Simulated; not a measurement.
# Run report: BN, geometry relaxation (part 1 of 2)

System: BN (slab, 2 atoms in the cell).
Method: DFT PBE+D3(BJ), scalar-relativistic, plane waves, PAW, no spin polarisation.

It belongs to a series of runs on one base structure; here: sheet relaxed with its cell in the plane. Figures and captions count atoms from 1; the log counts them from 0 in places.

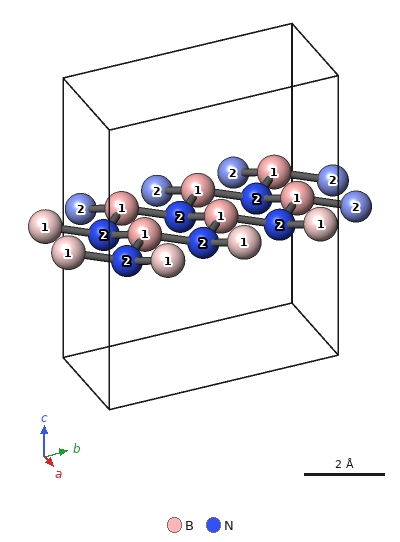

The starting structure (ball-and-stick view of the 2 × 3 repeat of the cell, with the vacuum cut short, seen slightly off an axis; neighbours outside the cell are drawn fainter; atoms are numbered from 1 in the order of the input). Near neighbours in the crystal (not all of them lie inside the picture): B has 3 N at 1.55 Å; N has 3 B at 1.55 Å.

## Input
```yaml
crystal:
  lattice:
    - [2.63043723, 0.0, 0.0]
    - [-1.31521861, 2.27802546, 0.0]
    - [0.0, 0.0, 20.3100000184]
  atoms:
    - { symbol: B, position: [0.33333333, 0.66666667, 0.507631709] }
    - { symbol: "N", position: [0.66666667, 0.33333333, 0.492368291] }
basis:
  ecutwfc: 600.0
  fft_grid_basis: typed
kpoints:
  mp_grid: { grid: [15, 15, 1] }
hamiltonian:
  xc: pbe
  dispersion: d3bj
  pseudopotentials: { kind: paw }
scf:
  occupations: { method: gaussian, width: 0.05 }
output:
  forces: true
  eigenvalues: true
  stress: true
efield:
  axis: 3
  dipole_correction: true
  ramp_width: 0.04
relax:
  adjacent_minimum: "off"
  f_tol: 0.02
  max_steps: 60
  cell: { fix: [c, alpha, beta], stress_tol: 0.05 }
```

Run on 2 threads of Arm Neoverse N1, 98 GiB of memory available, shared host.

Launch command:
```bash
dft run input.yaml --threads 2 --pin off --max-ram 4423MiB --backend cpu --events-out ev --progress --plain --runs-dir out
```

## Log
```
Engine: dft, aarch64-unknown-linux-gnu
Pseudopotentials: kind: paw
Pseudopotential: B, paw, valence charge 3, recommended cutoff 420 eV (normal), B.paw
Pseudopotential: N, paw, valence charge 5, recommended cutoff 420 eV (normal), N.paw
Functional definition: PBE
  parameter kappa = 0.804
  parameter beta = 0.06672455060314922
  exchange = pbe_x(kappa = kappa, mu = beta*pi^2/3)
  correlation = pbe_c(beta = beta)
Crystal: 2 atoms, lattice volume = 121.702 Å³
Basis set: ecut = 600 eV, 4029 PW (Γ), exchange–correlation on 48×48×360 points (8 copies of the dense FFT grid, shifted against one another)
Bands: 8, of which v1, the nominal top of the filled ones, is band 4 counted from 1 (3 counted from 0)
Symmetry: 6 space group operations
Space group: P3m1 (ITA 156), of the structure as read, at distance tolerance 5.0e-5 Å
k-points: 27 of 225 (time reversal used)
Non-local potential: B, projectors of the file, l = 0: 2, l = 1: 2, l = 2: 1
Non-local potential: N, projectors of the file, l = 0: 2, l = 1: 2, l = 2: 1
PAW form: soft (Blöchl's): semilocal exchange-correlation on the pseudo side does not see the compensation charge
PAW one-centre angular grid: B, 110 points (default); XC on 64 Gauss nodes
PAW one-centre angular grid: N, 110 points (default); XC on 64 Gauss nodes
Initial density: superposition of atomic densities (neutral atoms: chi_scale 0, normalization atom), corrected by the library's trained network
Initial wavefunctions: pseudopotential atomic-orbital guess
Functional: x = pbe(κ = 0.804, μ = 0.2195149727645171), c = pbe(β = 0.06672455060314922)
SCF iter   1: F=—  HF=-541.640728 eV  |F-HF|=—  |Δ(HF+E_count)|=         —  Δρ=1.81e-3  dr2=4.53e-3  ethr=1.77e-3  p=0.076 e·Å  D=1.12e-1 V/Å  ΔV_dip=-2.28 eV  dr2_dipole=4.26e-6  V_vac-E_F(+/−)=2.98/5.26 eV  ⟨swp⟩=6.0  Hψ=1799  notcnv=0
efield: sawtooth ramp at fractional position 0.9800 (placed from the atoms, in the widest stretch of the axis that holds none; the zero of the levels goes with the place), width 0.0400; the density the first Hamiltonian is built on has a dipole p = 0.076 e·Å; the dipole correction subtracts the counter field D = 1.12e-1 V/Å, which shifts the + side's vacuum level by -2.28 eV against the − side's; the planar-averaged density in the ramp window peaks in size at 4.2e-6 e/Å³
preconditioner: auto → none  [insulator: Δε(μ)=3.868 eV  Ē_g=14.434 eV  σ=0.050 eV  W_gap=1.00  n_scr=10 (ndim 8)  ℏωp=9.5 eV  f_vac=0.789  D(μ)=0.00/eV (n_scr^D=0)  ε∞_Penn≈1.4]
SCF iter   2: F=—  HF=-541.643424 eV  |F-HF|=—  |Δ(HF+E_count)|=   2.70e-3  Δρ=1.30e-3  dr2=2.89e-3  ethr=5.67e-5  p=0.077 e·Å  D=1.14e-1 V/Å  ΔV_dip=-2.32 eV  dr2_dipole=4.18e-4  V_vac-E_F(+/−)=3.00/5.31 eV  ⟨swp⟩=3.0  Hψ=652  notcnv=0
SCF iter   3: F=—  HF=-541.643719 eV  |F-HF|=—  |Δ(HF+E_count)|=   2.95e-4  Δρ=6.24e-4  dr2=6.22e-4  ethr=3.62e-5  p=0.070 e·Å  D=1.04e-1 V/Å  ΔV_dip=-2.10 eV  dr2_dipole=1.04e-6  V_vac-E_F(+/−)=3.14/5.24 eV  ⟨swp⟩=2.2  Hψ=395  notcnv=0
SCF iter   4: F=—  HF=-541.644525 eV  |F-HF|=—  |Δ(HF+E_count)|=   8.06e-4  Δρ=2.09e-4  dr2=7.37e-5  ethr=7.77e-6  p=0.067 e·Å  D=1.00e-1 V/Å  ΔV_dip=-2.04 eV  dr2_dipole=5.04e-8  V_vac-E_F(+/−)=3.22/5.26 eV  ⟨swp⟩=3.3  Hψ=417  notcnv=0
SCF iter   5: F=—  HF=-541.644584 eV  |F-HF|=—  |Δ(HF+E_count)|=   5.96e-5  Δρ=4.46e-5  dr2=2.58e-6  ethr=9.21e-7  p=0.066 e·Å  D=9.87e-2 V/Å  ΔV_dip=-2.00 eV  dr2_dipole=1.88e-9  V_vac-E_F(+/−)=3.25/5.26 eV  ⟨swp⟩=2.7  Hψ=388  notcnv=0
SCF iter   6: F=—  HF=-541.644587 eV  |F-HF|=—  |Δ(HF+E_count)|=   2.24e-6  Δρ=9.20e-6  dr2=1.15e-7  ethr=3.22e-8  p=0.066 e·Å  D=9.84e-2 V/Å  ΔV_dip=-2.00 eV  dr2_dipole=8.75e-9  V_vac-E_F(+/−)=3.25/5.25 eV  ⟨swp⟩=2.5  Hψ=326  notcnv=0
iter 7 did not close the SCF: its close was put off until two iterations running show no level that it waits for move by more than its bar (scf_convergence_deferred on its scf_iter line)
SCF iter   7: F=-541.644587 eV  HF=-541.644587 eV  |F-HF|=4.39e-8  |Δ(HF+E_count)|=   1.47e-7  Δρ=3.07e-6  dr2=5.61e-9  ethr=1.25e-9  p=0.066 e·Å  D=9.85e-2 V/Å  ΔV_dip=-2.00 eV  dr2_dipole=1.11e-10  V_vac-E_F(+/−)=3.25/5.25 eV  ⟨swp⟩=8.7  Hψ=1335  notcnv=0
SCF iter   8: F=-541.644587 eV  HF=-541.644587 eV  |F-HF|=1.72e-9  |Δ(HF+E_count)|=   4.36e-8  Δρ=4.83e-7  dr2=1.54e-10  ethr=7.01e-11  p=0.066 e·Å  D=9.85e-2 V/Å  ΔV_dip=-2.00 eV  dr2_dipole=1.40e-11  V_vac-E_F(+/−)=3.25/5.25 eV  ⟨swp⟩=5.0  Hψ=1228  notcnv=0
SCF 1 converged in 8 iterations: F = -541.644587 eV  dr2 = 1.54e-10
  greatest PAW one-centre occupation: 0.789 electrons in one spin orbital (limit 2), on the N atom at site 1 (counted from 0), in its partial waves of l = 0
relax step   1: F+E_penalty+E_count = -541.64458684 eV  Δ(F+E_penalty+E_count) = +0.000e0 eV  max|allowed force component| = 4.428e0 eV/Å  Δτ_max = 0.0000 Å  P = -4.869 GPa  Ω = 121.702 Å³  fix = [c, alpha, beta]  reactions: c -1.807 GPa  (8 SCF iters, dr2 threshold 1.00e-7 eV, accepted)
Crystal: 2 atoms, lattice volume = 124.078 Å³
Basis set: ecut = 600 eV, 4137 PW (Γ), exchange–correlation on 48×48×360 points (8 copies of the dense FFT grid, shifted against one another)
Initial density: handed on by an earlier stage of this run
Initial wavefunctions: those handed on with the density
SCF iter   1: F=—  HF=-542.317050 eV  |F-HF|=—  |Δ(HF+E_count)|=         —  Δρ=1.43e-2  dr2=4.76e-1  ethr=3.10e-3  p=0.068 e·Å  D=9.85e-2 V/Å  ΔV_dip=-2.00 eV  dr2_dipole=5.04e-2  V_vac-E_F(+/−)=2.90/4.90 eV  ⟨swp⟩=6.7  Hψ=1968  notcnv=0
efield: sawtooth ramp at fractional position 0.9800 (handed on by an earlier solve), width 0.0400; the density the first Hamiltonian is built on has a dipole p = 0.068 e·Å; the dipole correction subtracts the counter field D = 9.85e-2 V/Å, which shifts the + side's vacuum level by -2.00 eV against the − side's; the planar-averaged density in the ramp window peaks in size at 1.2e-7 e/Å³
preconditioner: auto → none  [insulator: Δε(μ)=4.550 eV  Ē_g=14.932 eV  σ=0.050 eV  W_gap=1.00  n_scr=10 (ndim 8)  ℏωp=9.4 eV  f_vac=0.794  D(μ)=0.00/eV (n_scr^D=0)  ε∞_Penn≈1.4]
SCF iter   2: F=—  HF=-542.219558 eV  |F-HF|=—  |Δ(HF+E_count)|=   9.75e-2  Δρ=7.87e-3  dr2=1.67e-1  ethr=3.10e-3  p=-0.064 e·Å  D=-9.32e-2 V/Å  ΔV_dip=1.89 eV  dr2_dipole=1.61e-2  V_vac-E_F(+/−)=4.77/2.88 eV  ⟨swp⟩=3.5  Hψ=738  notcnv=0
SCF iter   3: F=—  HF=-542.173745 eV  |F-HF|=—  |Δ(HF+E_count)|=   4.58e-2  Δρ=3.23e-3  dr2=4.24e-3  ethr=2.09e-3  p=-0.016 e·Å  D=-2.34e-2 V/Å  ΔV_dip=0.47 eV  dr2_dipole=2.84e-5  V_vac-E_F(+/−)=4.16/3.69 eV  ⟨swp⟩=3.1  Hψ=810  notcnv=0
SCF iter   4: F=—  HF=-542.175504 eV  |F-HF|=—  |Δ(HF+E_count)|=   1.76e-3  Δρ=9.28e-4  dr2=8.51e-4  ethr=5.30e-5  p=-0.018 e·Å  D=-2.64e-2 V/Å  ΔV_dip=0.54 eV  dr2_dipole=1.50e-5  V_vac-E_F(+/−)=4.17/3.64 eV  ⟨swp⟩=2.1  Hψ=433  notcnv=0
SCF iter   5: F=—  HF=-542.175450 eV  |F-HF|=—  |Δ(HF+E_count)|=   5.34e-5  Δρ=2.39e-4  dr2=3.12e-5  ethr=1.06e-5  p=-0.020 e·Å  D=-2.93e-2 V/Å  ΔV_dip=0.59 eV  dr2_dipole=3.02e-8  V_vac-E_F(+/−)=4.23/3.63 eV  ⟨swp⟩=2.1  Hψ=301  notcnv=0
SCF iter   6: F=—  HF=-542.175482 eV  |F-HF|=—  |Δ(HF+E_count)|=   3.15e-5  Δρ=4.72e-5  dr2=1.85e-6  ethr=3.90e-7  p=-0.020 e·Å  D=-2.95e-2 V/Å  ΔV_dip=0.60 eV  dr2_dipole=5.69e-11  V_vac-E_F(+/−)=4.24/3.64 eV  ⟨swp⟩=2.3  Hψ=311  notcnv=0
SCF iter   7: F=-542.175483 eV  HF=-542.175483 eV  |F-HF|=5.53e-8  |Δ(HF+E_count)|=   9.62e-7  Δρ=1.01e-5  dr2=1.31e-7  ethr=2.50e-9  p=-0.020 e·Å  D=-2.95e-2 V/Å  ΔV_dip=0.60 eV  dr2_dipole=3.41e-11  V_vac-E_F(+/−)=4.24/3.64 eV  ⟨swp⟩=9.1  Hψ=1487  notcnv=0
SCF 2 converged in 7 iterations: F = -542.175483 eV  dr2 = 1.31e-7
  greatest PAW one-centre occupation: 0.780 electrons in one spin orbital (limit 2), on the N atom at site 1 (counted from 0), in its partial waves of l = 0
relax step   2: F+E_penalty+E_count = -542.17548274 eV  Δ(F+E_penalty+E_count) = -5.309e-1 eV  max|allowed force component| = 1.230e0 eV/Å  Δτ_max = 0.1978 Å  P = -5.205 GPa  Ω = 124.078 Å³  energy of the carried Pulay correction = -4.057e-5 eV  fix = [c, alpha, beta]  reactions: c -0.136 GPa  (7 SCF iters, dr2 threshold 2.00e-7 eV, accepted)
Crystal: 2 atoms, lattice volume = 115.503 Å³
Basis set: ecut = 600 eV, 3837 PW (Γ), exchange–correlation on 48×48×360 points (8 copies of the dense FFT grid, shifted against one another)
iter 1 solved again at ethr=1.55e-3 eV; its pass at ethr=3.10e-3 eV (dr2=1.24e-1 eV) is discarded
SCF iter   1: F=—  HF=-542.581512 eV  |F-HF|=—  |Δ(HF+E_count)|=         —  Δρ=9.48e-3  dr2=1.25e-1  ethr=1.55e-3  p=-0.019 e·Å  D=-2.95e-2 V/Å  ΔV_dip=0.60 eV  dr2_dipole=2.77e-3  V_vac-E_F(+/−)=4.60/4.00 eV  ⟨swp⟩=1.0  Hψ=2123  notcnv=0
efield: sawtooth ramp at fractional position 0.9800 (handed on by an earlier solve), width 0.0400; the density the first Hamiltonian is built on has a dipole p = -0.019 e·Å; the dipole correction subtracts the counter field D = -2.95e-2 V/Å, which shifts the + side's vacuum level by +0.60 eV against the − side's; the planar-averaged density in the ramp window peaks in size at 9.1e-8 e/Å³
preconditioner: auto → none  [insulator: Δε(μ)=4.672 eV  Ē_g=16.089 eV  σ=0.050 eV  W_gap=1.00  n_scr=10 (ndim 8)  ℏωp=9.8 eV  f_vac=0.790  D(μ)=0.00/eV (n_scr^D=0)  ε∞_Penn≈1.4]
SCF iter   2: F=—  HF=-542.540534 eV  |F-HF|=—  |Δ(HF+E_count)|=   4.10e-2  Δρ=4.19e-3  dr2=1.78e-2  ethr=1.55e-3  p=0.011 e·Å  D=1.71e-2 V/Å  ΔV_dip=-0.35 eV  dr2_dipole=6.52e-4  V_vac-E_F(+/−)=3.55/3.90 eV  ⟨swp⟩=3.7  Hψ=615  notcnv=0
SCF iter   3: F=—  HF=-542.535192 eV  |F-HF|=—  |Δ(HF+E_count)|=   5.34e-3  Δρ=1.34e-3  dr2=1.54e-3  ethr=2.22e-4  p=-0.001 e·Å  D=-1.85e-3 V/Å  ΔV_dip=0.04 eV  dr2_dipole=4.40e-5  V_vac-E_F(+/−)=3.72/3.69 eV  ⟨swp⟩=3.0  Hψ=518  notcnv=0
SCF iter   4: F=—  HF=-542.534893 eV  |F-HF|=—  |Δ(HF+E_count)|=   2.99e-4  Δρ=4.85e-4  dr2=1.87e-4  ethr=1.93e-5  p=0.002 e·Å  D=3.26e-3 V/Å  ΔV_dip=-0.07 eV  dr2_dipole=1.44e-6  V_vac-E_F(+/−)=3.63/3.69 eV  ⟨swp⟩=2.9  Hψ=368  notcnv=0
SCF iter   5: F=—  HF=-542.534849 eV  |F-HF|=—  |Δ(HF+E_count)|=   4.39e-5  Δρ=1.63e-4  dr2=1.27e-5  ethr=2.34e-6  p=0.001 e·Å  D=2.30e-3 V/Å  ΔV_dip=-0.05 eV  dr2_dipole=4.49e-7  V_vac-E_F(+/−)=3.62/3.66 eV  ⟨swp⟩=2.9  Hψ=342  notcnv=0
iter 6 did not close the SCF: its close was put off until two iterations running show no level that it waits for move by more than its bar (scf_convergence_deferred on its scf_iter line)
SCF iter   6: F=-542.534856 eV  HF=-542.534855 eV  |F-HF|=1.96e-7  |Δ(HF+E_count)|=   6.45e-6  Δρ=1.78e-5  dr2=1.59e-7  ethr=2.50e-9  p=0.002 e·Å  D=2.75e-3 V/Å  ΔV_dip=-0.06 eV  dr2_dipole=3.76e-11  V_vac-E_F(+/−)=3.61/3.67 eV  ⟨swp⟩=6.5  Hψ=1530  notcnv=0
SCF iter   7: F=-542.534856 eV  HF=-542.534856 eV  |F-HF|=4.39e-9  |Δ(HF+E_count)|=   2.12e-7  Δρ=2.64e-6  dr2=4.02e-9  ethr=1.99e-9  p=0.002 e·Å  D=2.75e-3 V/Å  ΔV_dip=-0.06 eV  dr2_dipole=4.87e-11  V_vac-E_F(+/−)=3.61/3.67 eV  ⟨swp⟩=2.6  Hψ=810  notcnv=0
SCF 3 converged in 7 iterations: F = -542.534856 eV  dr2 = 4.02e-9
relax step   3: F+E_penalty+E_count = -542.53485560 eV  Δ(F+E_penalty+E_count) = -3.594e-1 eV  max|allowed force component| = 1.069e-1 eV/Å  Δτ_max = 0.0465 Å  P = -2.260 GPa  Ω = 115.503 Å³  energy of the carried Pulay correction = +1.123e-4 eV  fix = [c, alpha, beta]  reactions: c -0.001 GPa  (7 SCF iters, dr2 threshold 2.00e-7 eV, accepted)
Crystal: 2 atoms, lattice volume = 109.616 Å³
Basis set: ecut = 600 eV, 3585 PW (Γ), exchange–correlation on 48×48×360 points (8 copies of the dense FFT grid, shifted against one another)
iter 1 solved again at ethr=7.05e-4 eV; its pass at ethr=3.10e-3 eV (dr2=5.64e-2 eV) is discarded
SCF iter   1: F=—  HF=-542.607176 eV  |F-HF|=—  |Δ(HF+E_count)|=         —  Δρ=6.82e-3  dr2=5.63e-2  ethr=7.05e-4  p=0.002 e·Å  D=2.75e-3 V/Å  ΔV_dip=-0.06 eV  dr2_dipole=2.54e-6  V_vac-E_F(+/−)=3.93/3.99 eV  ⟨swp⟩=1.1  Hψ=1978  notcnv=0
efield: sawtooth ramp at fractional position 0.9800 (handed on by an earlier solve), width 0.0400; the density the first Hamiltonian is built on has a dipole p = 0.002 e·Å; the dipole correction subtracts the counter field D = 2.75e-3 V/Å, which shifts the + side's vacuum level by -0.06 eV against the − side's; the planar-averaged density in the ramp window peaks in size at 8.1e-8 e/Å³
preconditioner: auto → none  [insulator: Δε(μ)=4.830 eV  Ē_g=16.398 eV  σ=0.050 eV  W_gap=1.00  n_scr=10 (ndim 8)  ℏωp=10.0 eV  f_vac=0.793  D(μ)=0.00/eV (n_scr^D=0)  ε∞_Penn≈1.4]
SCF iter   2: F=—  HF=-542.586749 eV  |F-HF|=—  |Δ(HF+E_count)|=   2.04e-2  Δρ=2.85e-3  dr2=5.66e-3  ethr=7.04e-4  p=0.001 e·Å  D=1.31e-3 V/Å  ΔV_dip=-0.03 eV  dr2_dipole=2.62e-7  V_vac-E_F(+/−)=3.49/3.52 eV  ⟨swp⟩=2.9  Hψ=509  notcnv=0
SCF iter   3: F=—  HF=-542.585027 eV  |F-HF|=—  |Δ(HF+E_count)|=   1.72e-3  Δρ=8.25e-4  dr2=5.57e-4  ethr=7.07e-5  p=0.001 e·Å  D=1.76e-3 V/Å  ΔV_dip=-0.04 eV  dr2_dipole=2.37e-8  V_vac-E_F(+/−)=3.47/3.51 eV  ⟨swp⟩=2.1  Hψ=392  notcnv=0
SCF iter   4: F=—  HF=-542.584902 eV  |F-HF|=—  |Δ(HF+E_count)|=   1.25e-4  Δρ=1.96e-4  dr2=1.35e-5  ethr=6.96e-6  p=0.001 e·Å  D=1.65e-3 V/Å  ΔV_dip=-0.03 eV  dr2_dipole=5.20e-10  V_vac-E_F(+/−)=3.44/3.47 eV  ⟨swp⟩=2.4  Hψ=319  notcnv=0
SCF iter   5: F=—  HF=-542.584890 eV  |F-HF|=—  |Δ(HF+E_count)|=   1.25e-5  Δρ=9.92e-6  dr2=1.27e-7  ethr=2.50e-9  p=0.001 e·Å  D=1.59e-3 V/Å  ΔV_dip=-0.03 eV  dr2_dipole=3.37e-9  V_vac-E_F(+/−)=3.44/3.47 eV  ⟨swp⟩=6.3  Hψ=1542  notcnv=0
SCF iter   6: F=-542.584890 eV  HF=-542.584890 eV  |F-HF|=4.41e-8  |Δ(HF+E_count)|=   3.05e-9  Δρ=3.23e-6  dr2=4.64e-8  ethr=1.59e-9  p=0.001 e·Å  D=1.67e-3 V/Å  ΔV_dip=-0.03 eV  dr2_dipole=5.88e-9  V_vac-E_F(+/−)=3.44/3.47 eV  ⟨swp⟩=3.6  Hψ=1008  notcnv=0
SCF 4 converged in 6 iterations: F = -542.584890 eV  dr2 = 4.64e-8
  greatest PAW one-centre occupation: 0.798 electrons in one spin orbital (limit 2), on the N atom at site 1 (counted from 0), in its partial waves of l = 0
```

The run behind this (2 atoms in its input) took 34 s of wall time on 2 threads of Arm Neoverse N1. The machine was shared, and the program was a development build.
